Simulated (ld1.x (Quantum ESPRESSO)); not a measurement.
**Sm: pseudopotential generation**

Samarium (Sm, Z = 62), core [Kr] 4d10 5s2, reference valence 4f6 5p6 5d0 6s2 6p0, valence charge 14. Level asked for: ultrasoft potential, PBE, scalar-relativistic, made with ld1.x (Quantum ESPRESSO) 7.5.

The input:
```
 &input
   title='Sm', zed=62., rel=1, dft='PBE', iswitch=3,
   config='[Xe] 4f6 5d0 6s2 6p0',
   nld=4, rlderiv=3.70, eminld=-4.0, emaxld=5.0, deld=0.02
 /
 &inputp
   pseudotype=3, tm=.true., lloc=-1, rcloc=2.40,
   nlcc=.true., new_core_ps=.true., rcore=1.05,
   file_pseudopw='Sm.UPF', file_wfcaegen='ae.wfc', file_wfcncgen='nc.wfc', file_beta='beta', file_chi='chi', file_wfcusgen='us.wfc'
 /
8
6S  1  0   2.00   0.00  2.90  3.40  0.0
6S  1  0   0.00   1.80  2.90  3.40  0.0
5P  2  1   6.00   0.00  2.20  2.50  0.0
6P  3  1   0.00   0.00  2.20  2.50  0.0
5D  3  2   0.00   0.00  2.70  3.05  0.0
5D  3  2   0.00   3.95  2.70  3.05  0.0
4F  4  3   6.00   0.00  1.25  1.35  0.0
4F  4  3   0.00   5.05  1.25  1.35  0.0
 &test
   configts(1)='4f6 5p6 5d0 6s2 6p0'
 /
```

Command:
```bash
ld1.x < Sm.in > Sm.out
```

Output:
```
     Program LD1 v.7.5
     --------------------------- All-electron run ----------------------------

     Sm
     scalar relativistic calculation

     atomic number is 62.00
     dft =PBE   lsd =0 sic =0 latt =0  beta=0.20 tr2=1.0E-14
     Exchange-correlation= PBE
                           (   1   4   3   4   0   0   0)
     mesh =1259 r(mesh) =  99.27220 a.u. xmin = -7.00 dx = 0.01250
     1 Ry =  13.60569312 eV, c = 137.03599908

     n l     nl                  e(Ry)          e(Ha)          e(eV)
     1 0     1S 1( 2.00)     -3430.9348     -1715.4674    -46680.2466
     2 0     2S 1( 2.00)      -560.6449      -280.3224     -7627.9623
     2 1     2P 1( 6.00)      -500.0836      -250.0418     -6803.9843
     3 0     3S 1( 2.00)      -122.8350       -61.4175     -1671.2552
     3 1     3P 1( 6.00)      -103.9062       -51.9531     -1413.7157
     4 0     4S 1( 2.00)       -24.4078       -12.2039      -332.0844
     4 1     4P 1( 6.00)       -18.1886        -9.0943      -247.4685
     3 2     3D 1(10.00)       -78.2939       -39.1469     -1065.2424
     5 0     5S 1( 2.00)        -3.1802        -1.5901       -43.2685
     5 1     5P 1( 6.00)        -1.7074        -0.8537       -23.2302
     4 2     4D 1(10.00)        -9.4665        -4.7333      -128.7985
     4 3     4F 1( 6.00)        -0.1815        -0.0908        -2.4700
     5 2     5D 1( 0.00)        -0.1236        -0.0618        -1.6818
     6 0     6S 1( 2.00)        -0.2633        -0.1316        -3.5822
     6 1     6P 1( 0.00)        -0.0888        -0.0444        -1.2080

     final scf error:  7.8E-15 reached in  28 iterations

     Etot =  -20854.432852 Ry,  -10427.216426 Ha, -283739.013644 eV

     Ekin =   22293.799343 Ry,   11146.899671 Ha,  303322.592400 eV
     Encl =  -50769.955657 Ry,  -25384.977828 Ha, -690760.436536 eV
     Eh   =    8092.225354 Ry,    4046.112677 Ha,  110100.334842 eV
     Exc  =    -470.501892 Ry,    -235.250946 Ha,   -6401.504350 eV

     normalization and overlap integrals

     s(1S/1S) =  1.000000  <r> =   0.0227  <r2> =    0.0007  r(max) =   0.0144
     s(2S/2S) =  1.000000  <r> =   0.0970  <r2> =    0.0111  r(max) =   0.0819
     s(2P/2P) =  1.000000  <r> =   0.0855  <r2> =    0.0089  r(max) =   0.0662
     s(3S/3S) =  1.000000  <r> =   0.2549  <r2> =    0.0742  r(max) =   0.2341
     s(3P/3P) =  1.000000  <r> =   0.2533  <r2> =    0.0743  r(max) =   0.2283
     s(4S/4S) =  1.000000  <r> =   0.5791  <r2> =    0.3785  r(max) =   0.5408
     s(4P/4P) =  1.000000  <r> =   0.6132  <r2> =    0.4276  r(max) =   0.5615
     s(3D/3D) =  1.000000  <r> =   0.2310  <r2> =    0.0627  r(max) =   0.1869
     s(5S/5S) =  1.000000  <r> =   1.4099  <r2> =    2.2375  r(max) =   1.2654
     s(5P/5P) =  1.000000  <r> =   1.6611  <r2> =    3.1415  r(max) =   1.4339
     s(4D/4D) =  1.000000  <r> =   0.6707  <r2> =    0.5221  r(max) =   0.5903
     s(4F/4F) =  1.000000  <r> =   1.0194  <r2> =    1.4728  r(max) =   0.6129
     s(5D/5D) =  1.000000  <r> =   3.3473  <r2> =   14.1568  r(max) =   2.1660
     s(6S/6S) =  1.000000  <r> =   4.3206  <r2> =   21.2266  r(max) =   3.6615
     s(6P/6P) =  1.000000  <r> =   6.0658  <r2> =   42.3694  r(max) =   4.9425

     ------------------------ End of All-electron run ------------------------

     --------------------- Generating US pseudopotential ---------------------

      Generating local potential from pseudized AE potential:
      Matching radius rcloc =   2.4000

      Local pseudo, rcloc= 2.394 Estimated cut-off energy=     4.37 Ry

      Computing core charge for nlcc:

       r > 1.06 : true rho core
      Core charge pseudized with two Bessel functions
      Integrated core pseudo-charge :  18.38

      Wfc   6S  rcut= 2.924  Using Troullier-Martins method
      Wfc-us  6S rcutus= 3.397  Estimated cut-off energy=    10.58 Ry

      Wfc   6S  rcut= 2.924  Using Troullier-Martins method
      Wfc-us  6S rcutus= 3.397  Estimated cut-off energy=     7.55 Ry

      Wfc   5P  rcut= 2.221  Using Troullier-Martins method
      Wfc-us  5P rcutus= 2.516  Estimated cut-off energy=    13.37 Ry

      Wfc   6P  rcut= 2.221  Using Troullier-Martins method
      Wfc-us  6P rcutus= 2.516  Estimated cut-off energy=    24.34 Ry

      Wfc   5D  rcut= 2.712  Using Troullier-Martins method
      Wfc-us  5D rcutus= 3.074  Estimated cut-off energy=    12.01 Ry

      Wfc   5D  rcut= 2.712  Using Troullier-Martins method
      Wfc-us  5D rcutus= 3.074  Estimated cut-off energy=    13.91 Ry

      Wfc   4F  rcut= 1.250  Using Troullier-Martins method
      Wfc-us  4F rcutus= 1.347  Estimated cut-off energy=    86.97 Ry

      Wfc   4F  rcut= 1.250  Using Troullier-Martins method
      Wfc-us  4F rcutus= 1.347  Estimated cut-off energy=    76.62 Ry

       Warning: n=1, l=0 expected 0 nodes, found 1
       Setting wfc to zero for this iteration
       (This warning will only be printed once per wavefunction)

       Zero norm: self consistency problem; state:  4 (l=  0, j=0.0)

     ------------------- End of pseudopotential generation -------------------

     --------------------------- All-electron run ----------------------------

     Sm
     scalar relativistic calculation

     atomic number is 62.00
     dft =PBE   lsd =0 sic =0 latt =0  beta=0.20 tr2=1.0E-14
     Exchange-correlation= PBE
                           (   1   4   3   4   0   0   0)
     mesh =1259 r(mesh) =  99.27220 a.u. xmin = -7.00 dx = 0.01250
     1 Ry =  13.60569312 eV, c = 137.03599908

     n l     nl                  e(Ry)          e(Ha)          e(eV)
     1 0     1S 1( 2.00)     -3430.9348     -1715.4674    -46680.2466
     2 0     2S 1( 2.00)      -560.6449      -280.3224     -7627.9623
     2 1     2P 1( 6.00)      -500.0836      -250.0418     -6803.9843
     3 0     3S 1( 2.00)      -122.8350       -61.4175     -1671.2552
     3 1     3P 1( 6.00)      -103.9062       -51.9531     -1413.7157
     4 0     4S 1( 2.00)       -24.4078       -12.2039      -332.0844
     4 1     4P 1( 6.00)       -18.1886        -9.0943      -247.4685
     3 2     3D 1(10.00)       -78.2939       -39.1469     -1065.2424
     5 0     5S 1( 2.00)        -3.1802        -1.5901       -43.2685
     5 1     5P 1( 6.00)        -1.7074        -0.8537       -23.2302
     4 2     4D 1(10.00)        -9.4665        -4.7333      -128.7985
     4 3     4F 1( 6.00)        -0.1815        -0.0908        -2.4700
     5 2     5D 1( 0.00)        -0.1236        -0.0618        -1.6818
     6 0     6S 1( 2.00)        -0.2633        -0.1316        -3.5822
     6 1     6P 1( 0.00)        -0.0888        -0.0444        -1.2080

     final scf error:  7.8E-15 reached in  28 iterations

     Etot =  -20854.432852 Ry,  -10427.216426 Ha, -283739.013644 eV

     Ekin =   22293.799343 Ry,   11146.899671 Ha,  303322.592400 eV
     Encl =  -50769.955657 Ry,  -25384.977828 Ha, -690760.436536 eV
     Eh   =    8092.225354 Ry,    4046.112677 Ha,  110100.334842 eV
     Exc  =    -470.501892 Ry,    -235.250946 Ha,   -6401.504350 eV

     normalization and overlap integrals

     s(1S/1S) =  1.000000  <r> =   0.0227  <r2> =    0.0007  r(max) =   0.0144
     s(2S/2S) =  1.000000  <r> =   0.0970  <r2> =    0.0111  r(max) =   0.0819
     s(2P/2P) =  1.000000  <r> =   0.0855  <r2> =    0.0089  r(max) =   0.0662
     s(3S/3S) =  1.000000  <r> =   0.2549  <r2> =    0.0742  r(max) =   0.2341
     s(3P/3P) =  1.000000  <r> =   0.2533  <r2> =    0.0743  r(max) =   0.2283
     s(4S/4S) =  1.000000  <r> =   0.5791  <r2> =    0.3785  r(max) =   0.5408
     s(4P/4P) =  1.000000  <r> =   0.6132  <r2> =    0.4276  r(max) =   0.5615
     s(3D/3D) =  1.000000  <r> =   0.2310  <r2> =    0.0627  r(max) =   0.1869
     s(5S/5S) =  1.000000  <r> =   1.4099  <r2> =    2.2375  r(max) =   1.2654
     s(5P/5P) =  1.000000  <r> =   1.6611  <r2> =    3.1415  r(max) =   1.4339
     s(4D/4D) =  1.000000  <r> =   0.6707  <r2> =    0.5221  r(max) =   0.5903
     s(4F/4F) =  1.000000  <r> =   1.0194  <r2> =    1.4728  r(max) =   0.6129
     s(5D/5D) =  1.000000  <r> =   3.3473  <r2> =   14.1568  r(max) =   2.1660
     s(6S/6S) =  1.000000  <r> =   4.3206  <r2> =   21.2266  r(max) =   3.6615
     s(6P/6P) =  1.000000  <r> =   6.0658  <r2> =   42.3694  r(max) =   4.9425

     ------------------------ End of All-electron run ------------------------

     Computing logarithmic derivative in   3.68450
       Zero norm: self consistency problem; state:  4 (l=  0, j=0.0)

 %%%%%%%%%%%%%%%%%%%%%%%%%%%%%%%%%%%%%%%%%%%%%%%%%%%%%%%%%%%%%%%%%%%%%%%%%%%%%%
     Error in routine chargeps (1):
     negative rho
 %%%%%%%%%%%%%%%%%%%%%%%%%%%%%%%%%%%%%%%%%%%%%%%%%%%%%%%%%%%%%%%%%%%%%%%%%%%%%%

     stopping ...
```

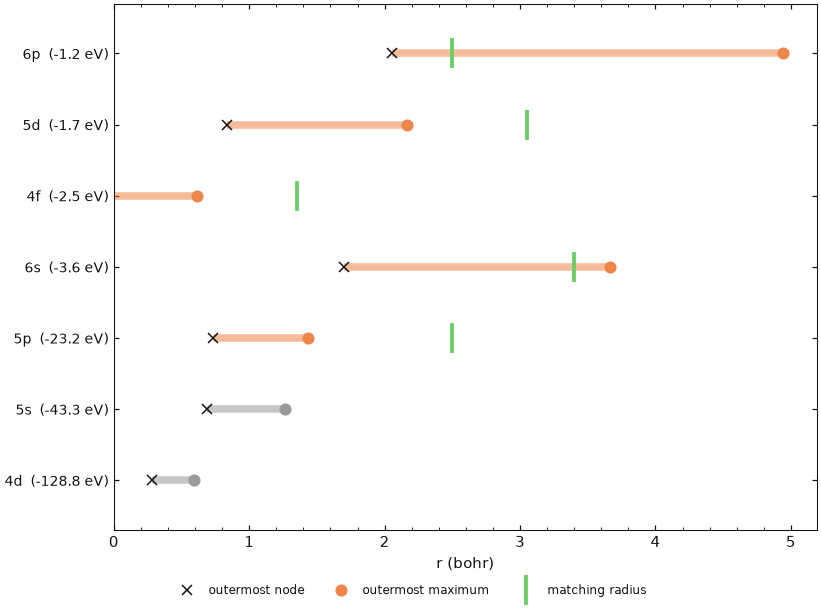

Fig. 1: Outer shells of the all-electron reference atom: each bar runs from the outermost node (or the nucleus) to the outermost maximum of u(r); the tick is the radius chosen for the pseudo-wave. Shells without a tick have no pseudo-wave of their own. Levels, nodes and maxima are from ld1.x, scalar-relativistic.

- Radii against the shells: 5p: 2.50 bohr, outside the maximum; 6s: 3.40 bohr, between node and maximum; 4f: 1.35 bohr, outside the maximum; 5d: 3.05 bohr, outside the maximum; 6p: 2.50 bohr, between node and maximum.

Outcome:

- outcome: ended with an error
- hardware: 1 CPU thread, shared host
- wall time: 0.73 s

What went wrong:

The generator stopped with the message “chargeps: negative rho”. In words: the spherical valence density built from the smooth waves and the augmentation charge turned negative at some radius.
